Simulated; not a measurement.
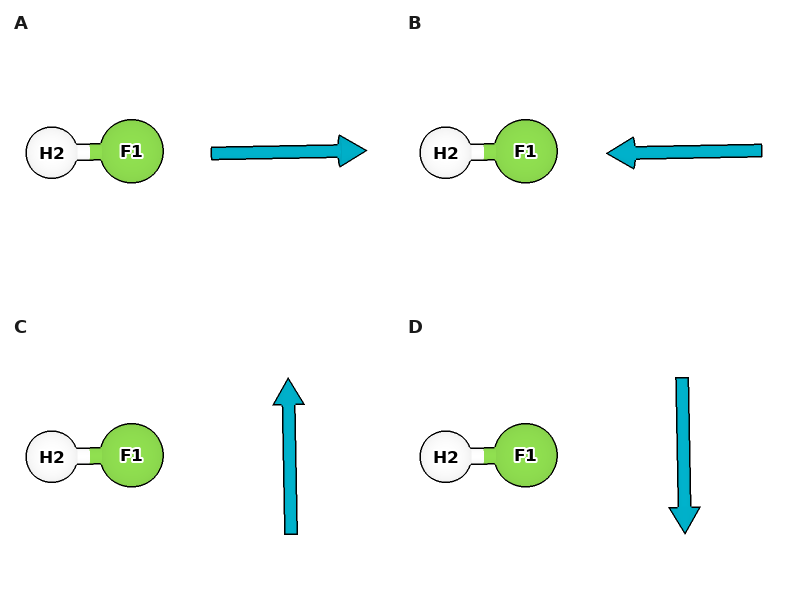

The same molecule four times, each with an arrow. The computed structure is the end point of a PBE0-D4/def2-TZVP optimisation. Level of theory: RKS PBE0-D4/def2-TZVP.

Which arrow points along the dipole moment, from the negative to the positive end?

B. The dipole moment is 1.93 D; it points from the side of F1 to the side of H2 (the outermost atoms at the two ends).

The PBE0-D4/def2-TZVP relaxation behind this (2 atoms in its input) took 1.7 s on 4 threads of Intel Xeon at 2.5 GHz. The host was shared, so the time is rough. The program was a development build.
